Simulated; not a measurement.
# Band gap in an electric field: YCl₃ bilayer, AB

Runs of a YCl₃ bilayer, AB, by r²SCAN; each point is a run of its own.

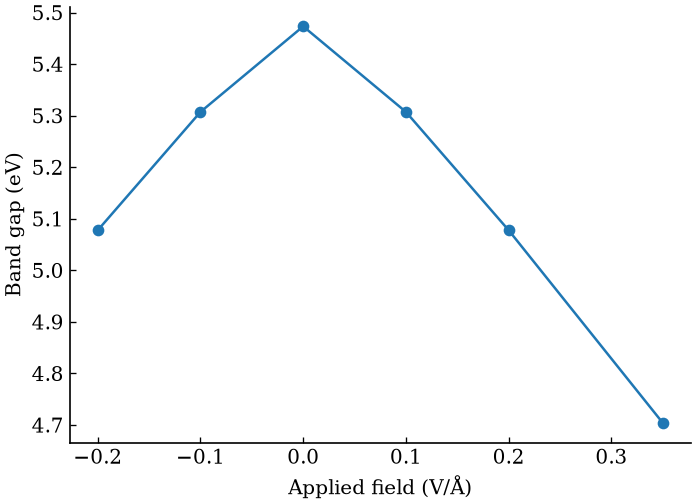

Without a field the gap is 5.47 eV; at 0.35 V/Å it is 4.70 eV.

```
Applied field (V/Å)  Band gap (eV)
               −0.2           5.08
               −0.1           5.31
                  0           5.47
                0.1           5.31
                0.2           5.08
               0.35           4.70
```

Unless a measurement is named, the values are calculated.

Measured cost of this study's runs, whether or not they are used above (r2SCAN-D4, YCl3, 16 atoms, k-mesh 6×6×1, cutoff 500 eV), all on 4 threads of Arm Neoverse N1, shared host:

| run | runs | wall time |
| --- | --- | --- |
| SCF, bands and DOS | 2 | 5.1 to 5.6 min each |
| SCF and bands | 4 | 4.6 to 4.8 min each |
